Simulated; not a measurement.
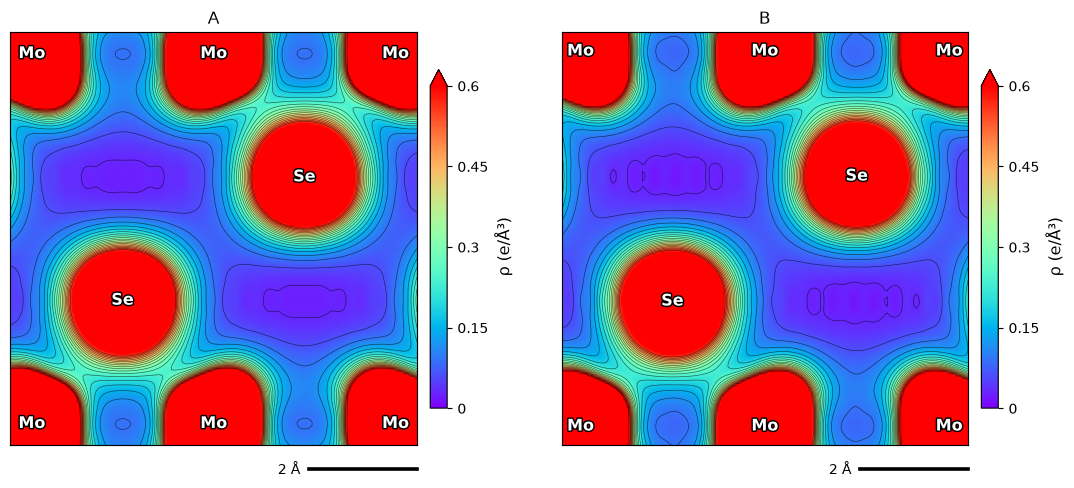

MoSe. The valence electron density of two cells that differ in size, on the (110) plane of each (indices in the axes of the calculation cell), at one length scale and on one colour scale: B has 23.7 Å³ an atom and A 22.7.

Space group P6₃/mmc; started from the nickel arsenide prototype, which need not be the ambient phase; computed without spin polarisation.

All numbers below come from DFT r2SCAN+U, scalar-relativistic, plane waves, PAW.

The density is the valence pseudo-density of a PAW calculation; it isn't the true density close to the nuclei.

The larger cell:

```
Mo Se
1.0
     4.00507    0.00000    0.00000
    -2.00254    3.46850    0.00000
     0.00000    0.00000    6.81914
Mo Se
2 2
Direct
  0.00000 0.00000 0.00000
  0.00000 0.00000 0.50000
  0.33333 0.66667 0.25000
  0.66667 0.33333 0.75000
```

The smaller cell: a = 3.951 Å, b = 3.951 Å, c = 6.727 Å, α = 90.00°, β = 90.00°, γ = 120.00°.

Q: What changes from the larger cell to the smaller?

A: From the larger cell to the smaller, the shortest Mo–Se contact goes from 2.87 to 2.83 Å, and the density at its midpoint from 0.25 to 0.26 e/Å³; the pressure goes from −10 to −8 GPa.

Cost: of two timed runs behind this (r2SCAN+U single point; inputs of 4 atoms), the shorter took 35 s of wall time and the longer 37 s, on one thread of Intel Xeon Platinum 8488C (Sapphire Rapids). Launch command: `dft run input.yaml --threads 1 --pin off --max-ram 2560MiB --backend cpu --events-out ev --progress --plain --runs-dir out`. The hosts were shared with other jobs. The program was a development build.
